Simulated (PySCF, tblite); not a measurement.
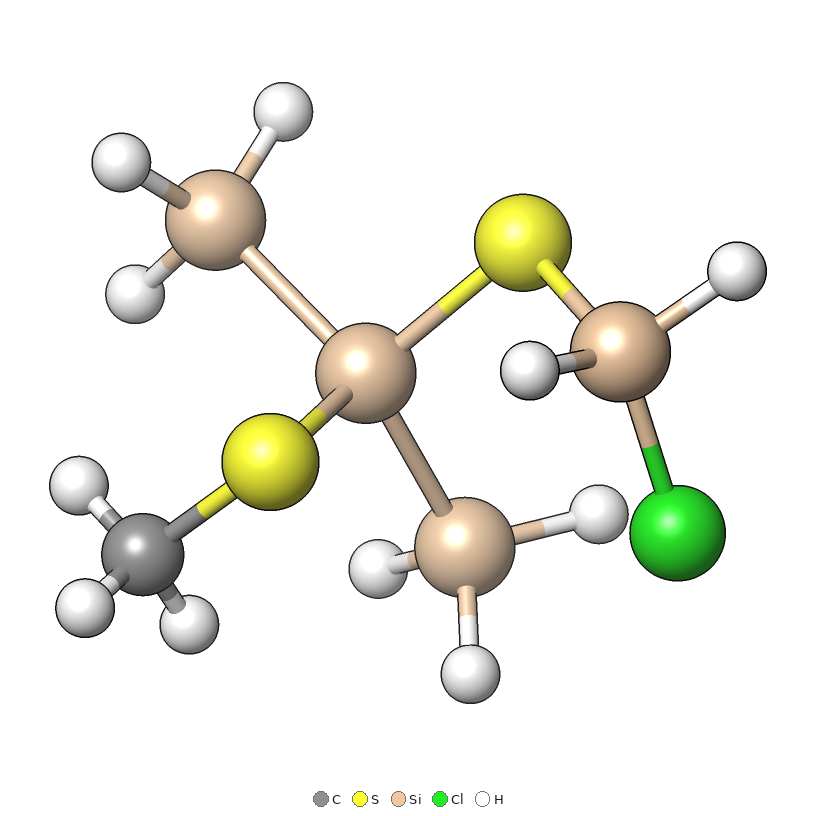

Every bond is drawn as one stick, whatever its order.

The geometry was computed by an optimisation with GFN2-xTB. A GFN2-xTB frequency run at this geometry shows a minimum.

> Which formula does it have?

CH11ClS2Si4, 19 atoms: 1 carbon, 11 hydrogen, 1 chlorine, 2 sulfur and 4 silicon.

> How many bonds of each kind are drawn?

8 Si–H, 3 S–Si, 3 C–H, 2 Si–Si, 1 C–S, 1 Cl–Si.

> What is its SMILES?

CS[Si]([SiH3])([SiH3])S[SiH2]Cl

The parts below concern this one geometry. Atoms keep their numbers from picture to picture.

### Symmetry

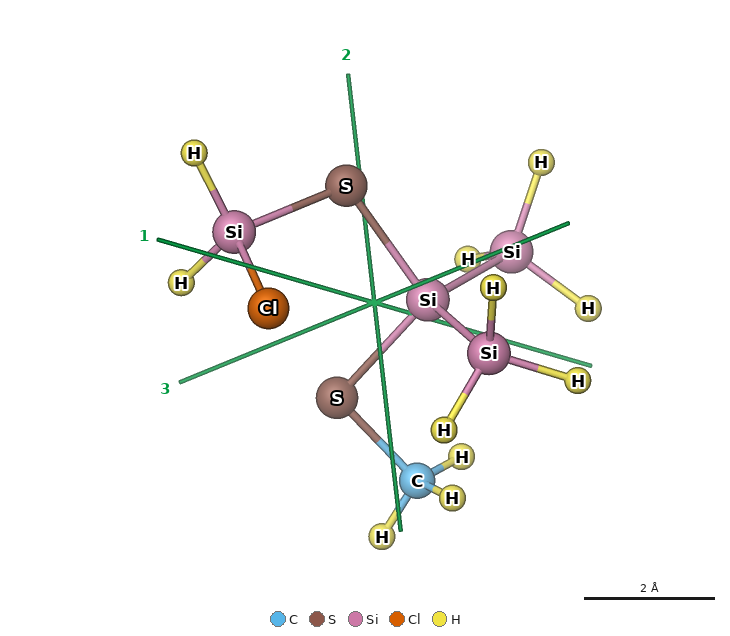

The three principal axes of inertia are drawn and numbered. Distant atoms are faded towards the background colour. A GFN2-xTB frequency run at this geometry shows a minimum. Masses are those of the most abundant isotopes; constants are for the rigid equilibrium geometry.

> Which line is the a axis (least moment of inertia), which b and which c?

a is line 1, b is line 2, c is line 3; the moments are 633, 1136, 1231 u Å².

> Classify the rotor and give the rotational constants (cm⁻¹).

An asymmetric top (C1): A = 0.0266, B = 0.0148, C = 0.0137 cm⁻¹. Ray's parameter κ is −0.82, nearer the prolate limit.

### NMR shielding

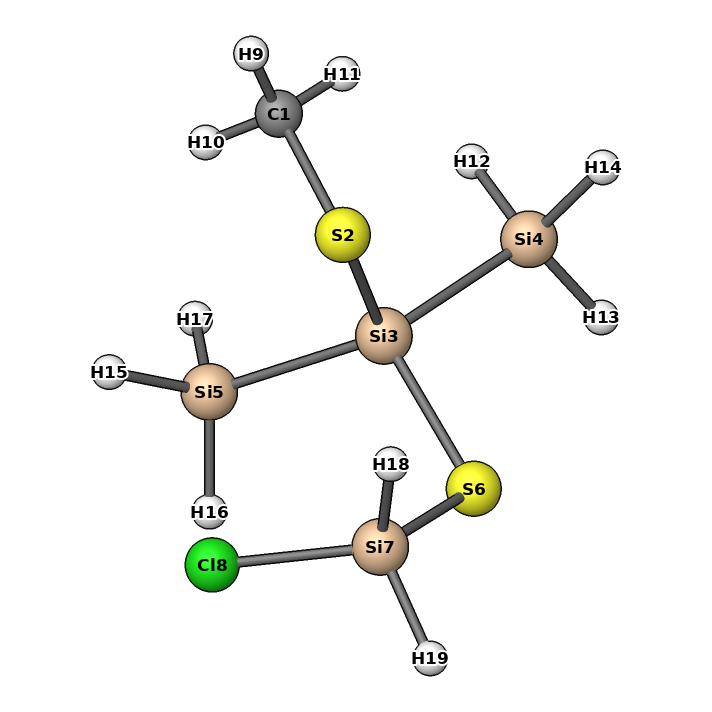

The questions are on isotropic NMR shieldings of the H atoms. A GFN2-xTB frequency run at this geometry shows a minimum. Method: GIAO PBE0/pcSseg-1 NMR shielding, non-relativistic, gas phase (PySCF 2.14.0).

Give the isotropic NMR shieldings of the H atoms atom by atom.

```csv
atom,σ (ppm)
H9,29.51
H10,29.93
H11,29.81
H12,27.78
H13,27.95
H14,27.83
H15,27.63
H16,27.79
H17,27.77
H18,25.82
H19,26.16
```

### Electronic properties

A GFN2-xTB frequency run at this geometry shows a minimum. Method: PBE0/pcSseg-1, gas phase (PySCF 2.14.0).

> What is the dipole moment?

1.70 D.

> Give the HOMO–LUMO gap at this level.

5.47 eV.

> What is the HOMO energy (Kohn–Sham orbital)?

−6.84 eV.

### Quadrupole coupling

A GFN2-xTB frequency run at this geometry shows a minimum. Electric field gradients from the ground-state density, PBE0/pcSseg-1 (PySCF 2.14.0), non-relativistic apart from any core potentials.

Give the largest field-gradient component, the quadrupole coupling constant and the asymmetry for 33S at S2 (Q = −67.81 mb), 33S at S6 (Q = −67.81 mb), 35Cl at Cl8 (Q = −81.7 mb).

```json
{"atom": "S2", "V_zz (a.u.)": "−2.509", "e²qQ/h (MHz)": "40.0", "η": "0.67"}
{"atom": "S6", "V_zz (a.u.)": "−1.639", "e²qQ/h (MHz)": "26.1", "η": "0.77"}
{"atom": "Cl8", "V_zz (a.u.)": "2.111", "e²qQ/h (MHz)": "−40.5", "η": "0.14"}
```

### Charges

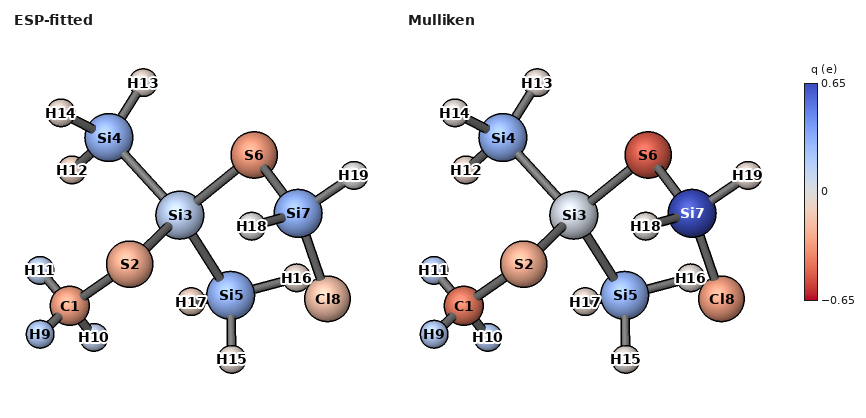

Atomic charges of one calculation by 2 schemes, on one colour scale. A GFN2-xTB frequency run at this geometry shows a minimum. Computed with PBE0/pcSseg-1 (PySCF 2.14.0).

> Which scheme gives the most polar picture (largest mean size of the charges)?

The Mulliken charges are the largest in size here.

> On which atom do the schemes disagree most?

On Si7 (from 0.30 to 0.64 e).

List the charges (e), one line for each set of equivalent atoms.

```tsv
atom	ESP-fitted	Mulliken
C1	−0.29	−0.41
S2	−0.25	−0.25
Si3	0.14	0.04
Si4	0.29	0.29
Si5	0.29	0.28
S6	−0.32	−0.50
Si7	0.30	0.64
Cl8	−0.17	−0.30
H9	0.19	0.17
H10	0.10	0.17
H11	0.12	0.17
H12	−0.09	−0.06
H13	−0.05	−0.04
H14	−0.06	−0.03
H15	−0.04	−0.03
H16	−0.06	−0.02
H17	−0.10	−0.06
H18	0.00	−0.02
H19	0.01	−0.05
```

Mulliken values depend strongly on the basis set and can even reverse the polarity of a bond. The geometry is semi-empirical. Around Si such bond lengths and angles can be off by a tenth of an ångström or more and by several degrees, and values that hang on the shape move with them.

Wall times with 19 atoms in the input: PBE0/pcSseg-1 NMR shielding in PySCF, 1.9 min, on one thread of Arm Neoverse N1. Time covers all that its run computed. The hosts were shared, so the times are rough.
